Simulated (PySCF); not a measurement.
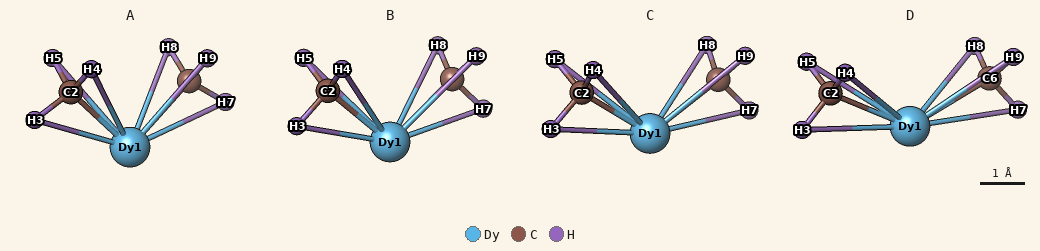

4 geometries from one relaxation of C2H6Dy (charge +2), in shuffled order. A ball-and-stick model, seen at a tilt.

All numbers below come from RKS PBE0, Dy lcecp-2-SVP with ECP54, C def2-SVP, H def2-SVP; non-relativistic Hamiltonian with scalar-relativistic core potentials; density fitting in PySCF 2.14.0. Set-up: symmetry kept (C2v).

Question: Put them in the order of the run, from the start to the converged end.

Answer: D, C, B, A. They are steps 0, 3, 5, 13, at +1.098 eV, +0.271 eV, +0.059 eV relative to the last. The energy falls by 1.098 eV in 13 geometry steps. Largest force component: 2.6 eV/Å at the start, 0.011 eV/Å at the end. The largest moves after the best rigid fit, 0.69 Å, are those of H4, H5, H8 and H9. Largest moves by element: H 0.69 Å, C 0.54 Å, Dy 0.48 Å. Among the contacts that change: Dy1–C2 2.306 → 2.107 Å, Dy1–H3 2.860 → 2.664 Å, Dy1–H4 2.860 → 2.730 Å, C2–H3 1.090 → 1.117 Å. Among the angles between lasting bonds that change: C2–Dy1–C6 131.8° → 96.0°, Dy1–C2–H4 109.5° → 112.2°, H4–C2–H5 109.5° → 107.1°. The run took 32 s on 2 threads of AMD EPYC 9R45 96-Core Processor (Zen 5), with other jobs on the host, peak memory 0.93 GiB.
